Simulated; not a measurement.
# Single-point calculation of LuSb

LuSb (F-43m, 2 atoms in the cell), computed with DFT, r2SCAN, plane waves, PAW, no spin polarisation.

The structure was built on a prototype by a generator. The geometry comes from this level: r2SCAN. It belongs to a series of runs on one base structure; here: basis.ecutwfc = 900. Figures and captions count atoms from 1; the log counts them from 0 in places.

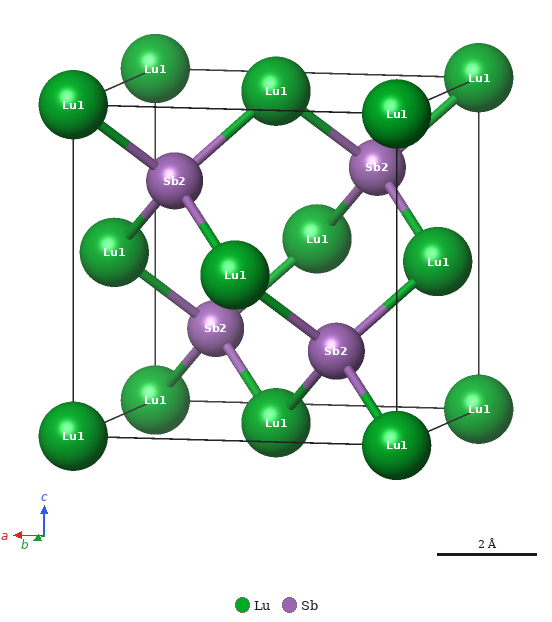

The input geometry (ball-and-stick view of the cell 4 times as large as that of the calculation, set on its symmetry axes, seen at an oblique angle; atoms are numbered from 1 in the order of the input). An atom can appear more than once, as a periodic image.

### Results in brief

| quantity | value |
| --- | --- |
| outcome | converged |
| space group (tolerance 0.01 Å) | F-43m (216) |
| electrons treated | 40 |
| free energy | −21244.2626 eV |
| Fermi energy | 6.478 eV |
| gap on the k-point mesh | 1.85 eV |
| pressure | −0.01 GPa |
| largest force (length of the vector) | under 0.001 eV/Å |
| hardware | 4 threads of Arm Neoverse V1, 112 GiB of memory available, shared host |
| wall time | 3 s (CPU time 10 s) |
| peak memory | 0.85 GiB |

### Notes

Settings chosen away from the usual ones: basis.ecutwfc = 900.

### The input
```yaml
crystal:
  lattice:
    - [0.0, 3.4020389083, 3.4020389083]
    - [3.4020389083, 0.0, 3.4020389083]
    - [3.4020389083, 3.4020389083, 0.0]
  atoms:
    - { symbol: Lu, position: [0.0, 0.0, 0.0] }
    - { symbol: Sb, position: [0.25, 0.25, 0.25] }
kpoints:
  mp_grid: { grid: [4, 4, 4] }
hamiltonian:
  xc: r2scan
scf:
  occupations: { method: fixed }
  n_extra_bands: 4
output:
  forces: true
  stress: true
  eigenvalues: true
basis:
  ecutwfc: 900
```

Run as:
```bash
dft run input.yaml --threads 4 --pin off --max-ram 3686MiB --backend cpu --events-out ev --progress --plain --runs-dir out
```

### Log
```
scf.n_extra_bands = 4 over 20 filled bands (N_el = 40.0): the run solves 24 bands
Engine: dft, aarch64-unknown-linux-gnu
Pseudopotentials: kind: paw
Pseudopotential: Lu, paw, valence charge 25, recommended cutoff 500 eV (meta_gga), Lu.paw
Pseudopotential: Sb, paw, valence charge 15, recommended cutoff 500 eV (meta_gga), Sb.paw
Functional definition: r2SCAN
  parameter k0 = 0.174
  parameter k1 = 0.065
  parameter a1 = 4.9479
  exchange = r2scan_x(k0 = k0, k1 = k1, a1 = a1)
  correlation = r2scan_c
Crystal: 2 atoms, lattice volume = 78.750 Å³
Basis set: ecut = 900 eV, 4909 PW (Γ), exchange–correlation on 192×192×192 points (64 copies of the dense FFT grid, shifted against one another)
Bands: 24, of which v1, the nominal top of the filled ones, is band 20 counted from 1 (19 counted from 0)
Symmetry: 24 space group operations
Space group: F-43m (ITA 216), of the structure as read, at distance tolerance 4.3e-5 Å
k-points: 8 of 64 (time reversal used)
Non-local potential: Lu, projectors of the file, l = 0: 3, l = 1: 2, l = 2: 2, l = 3: 3
Non-local potential: Sb, projectors of the file, l = 0: 2, l = 1: 2, l = 2: 2, l = 3: 2
PAW form: soft (Blöchl's): semilocal exchange-correlation on the pseudo side does not see the compensation charge
PAW frozen core: Lu, regenerated for the run's functional (the file was generated under x = pbe(κ = 0.804, μ = 0.2195149727645171), c = pbe(β = 0.06672455060314922))
PAW frozen core: Sb, regenerated for the run's functional (the file was generated under x = pbe(κ = 0.804, μ = 0.2195149727645171), c = pbe(β = 0.06672455060314922))
PAW one-centre angular grid: Lu, 974 points (default); XC on 160 Gauss nodes
PAW one-centre angular grid: Sb, 590 points (default); XC on 160 Gauss nodes
Initial density: superposition of atomic densities (neutral atoms: chi_scale 0, normalization atom), corrected by the library's trained network
Initial wavefunctions: pseudopotential atomic-orbital guess
Functional: x = r2scan, c = r2scan; τ floored in thin density (d = 2e-4 eV/Å³)
SCF iter   1: F=—  HF=-21244.272709 eV  |F-HF|=—  |Δ(HF+E_count)|=         —  Δρ=6.31e-3  dr2=2.48e-2  dr2_τ=1.23e-2  ethr=1.77e-3  ⟨swp⟩=5.0  Hψ=729  notcnv=0  defer=13
preconditioner: auto → none  [insulator: Δε(μ)=1.904 eV  Ē_g=17.740 eV  n_scr=14 (ndim 8)  ℏωp=25.8 eV  f_vac=0.168  ε∞_Penn≈3.1]
SCF iter   2: F=—  HF=-21244.270553 eV  |F-HF|=—  |Δ(HF+E_count)|=   2.16e-3  Δρ=4.73e-3  dr2=1.06e-2  dr2_τ=2.54e-3  ethr=6.21e-5  ⟨swp⟩=3.0  Hψ=452  notcnv=0  defer=14
SCF iter   3: F=—  HF=-21244.262343 eV  |F-HF|=—  |Δ(HF+E_count)|=   8.21e-3  Δρ=2.11e-3  dr2=1.40e-3  dr2_τ=2.44e-4  ethr=2.66e-5  ⟨swp⟩=2.9  Hψ=385  notcnv=0  defer=14
SCF iter   4: F=—  HF=-21244.262584 eV  |F-HF|=—  |Δ(HF+E_count)|=   2.41e-4  Δρ=8.44e-4  dr2=2.30e-4  dr2_τ=1.66e-5  ethr=3.51e-6  ⟨swp⟩=2.0  Hψ=354  notcnv=0  defer=14
SCF iter   5: F=—  HF=-21244.262639 eV  |F-HF|=—  |Δ(HF+E_count)|=   5.49e-5  Δρ=1.12e-4  dr2=3.14e-6  dr2_τ=5.18e-7  ethr=5.74e-7  ⟨swp⟩=2.0  Hψ=288  notcnv=0  defer=11
SCF iter   6: F=—  HF=-21244.262593 eV  |F-HF|=—  |Δ(HF+E_count)|=   4.59e-5  Δρ=1.62e-5  dr2=9.42e-8  dr2_τ=1.49e-8  ethr=2.50e-10  ⟨swp⟩=6.1  Hψ=1213  notcnv=0
SCF iter   7: F=-21244.262593 eV  HF=-21244.262593 eV  |F-HF|=6.18e-11  |Δ(HF+E_count)|=   6.31e-8  Δρ=2.75e-6  dr2=2.85e-9  dr2_τ=1.17e-9  ethr=2.36e-10  ⟨swp⟩=6.0  Hψ=948  notcnv=0
SCF 1 converged in 7 iterations: F = -21244.262593 eV  dr2 = 2.85e-9
  greatest PAW one-centre occupation: 0.996 electrons in one spin orbital (limit 2), on the Lu atom at site 0 (counted from 0), in its partial waves of l = 0
```

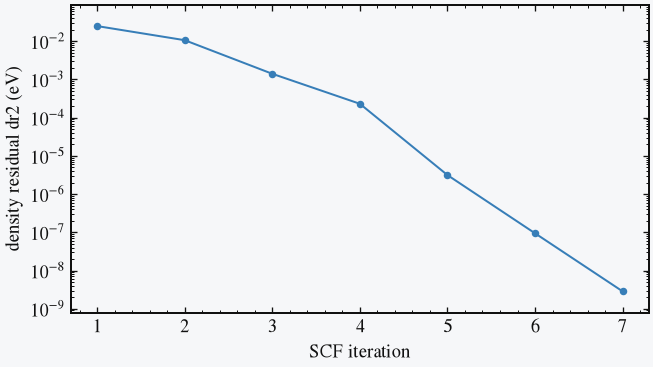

Convergence of the self-consistent field: density residual dr2 against the SCF iteration. The residual falls at every step.

```
SCF converged after 7 iterations
Free energy (F): -21244.262593 eV
Harris-Foulkes:  -21244.262593 eV  (|F-HF|=6.18e-11)
Internal energy: -21244.262593 eV  (E = F + TS)
E sigma→0 (E₀):  -21244.262593 eV
Fermi energy:    6.477647 eV
--- Per-component energies (eV) ---
  E_band       = -375.764178
  E_kinetic    = 623.678300
  E_local      = -10014.780943  (includes V_loc(G=0)·N_el)
  E_nonlocal   = 935.099151
  E_hartree    = 4298.918976
  E_xc         = -340.904536
  E_vxc        = -393.337132  (∫ρ·V_xc dr)
  E_paw        = -11987.221612  (= ΣΔE_a)
  E_vpaw       = -147.013387  (= ΣTr[D̂ρ^β])
  E_aug_tail   = 0.000004  (compensation charges beyond the density's cutoff)
  E_vtau       = 22.750821  (kinetic-family band-sum trace: ∫τ·v_τ [+ j·A + Jᵃ·Aᵃ] dr)
  E_ewald      = -4760.235491
  E_core_change = 1.183560  (= ΣΔE_core)
  E_smearing   = -0.000000  (= −TS)
  E_closure    = -0.000000  (closes the sum)
  Σ components = -21244.262593   (vs F -21244.262593, Δ=0.00e0)
--- Forces (eV/Å), atoms counted from 1 ---
  atom   1  Lu     0.00000000    -0.00000000     0.00000000
  atom   2  Sb    -0.00000000     0.00000000     0.00000000
  max |Σ_I F_I| component: 2.54e-16 eV/Å
--- Stress (GPa, compression-positive) ---
       -0.014166       0.000000      -0.000000
        0.000000      -0.014166       0.000000
       -0.000000       0.000000      -0.014166
  P = ⅓ Tr σ = -0.0142 GPa (-0.142 kbar)
--- Band table (eV; the first three rows and the last of 8) ---
  k-point 0: bands = ["-50.9382", "-21.0884", "-21.0884", "-21.0884", "-20.7214", "-20.7214", "-20.5956", "-20.5956", "-20.5956", "-1.9615", "1.9551", "1.9551", "1.9551", "1.9713", "1.9713", "1.9713", "1.9861", "6.1153", "6.1153", "6.1153", "9.9130", "10.0997", "10.0997", "13.6535"]
  k-point 1: bands = ["-50.9381", "-21.0782", "-21.0782", "-21.0420", "-20.7218", "-20.7218", "-20.6534", "-20.6070", "-20.6070", "-1.6229", "1.9559", "1.9570", "1.9570", "1.9679", "1.9679", "1.9714", "1.9859", "5.1255", "6.2354", "6.2354", "9.9583", "9.9583", "11.0979", "11.5708"]
  k-point 2: bands = ["-50.9380", "-21.0674", "-21.0674", "-20.9750", "-20.7317", "-20.7221", "-20.7221", "-20.6190", "-20.6190", "-1.2282", "1.9567", "1.9567", "1.9608", "1.9671", "1.9671", "1.9716", "1.9758", "4.4132", "6.3212", "6.3212", "9.7482", "10.3512", "10.3512", "11.5911"]
  k-point 7: bands = ["-50.9379", "-21.0510", "-21.0402", "-20.9669", "-20.7423", "-20.7247", "-20.7155", "-20.6529", "-20.6398", "-0.9640", "1.9435", "1.9590", "1.9644", "1.9653", "1.9660", "1.9670", "1.9791", "4.9086", "5.3457", "6.3415", "8.5645", "9.9785", "10.4783", "11.0896"]
```

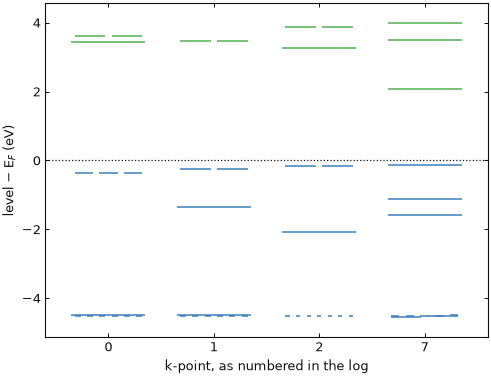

Kohn–Sham levels near the Fermi level (dotted) at the few k-points that the log prints; levels within 0.02 eV of each other stand side by side. Among these points the highest filled and lowest empty levels are 2.22 eV apart; the gap on the full mesh, 1.85 eV, has an edge at a point that isn't printed.
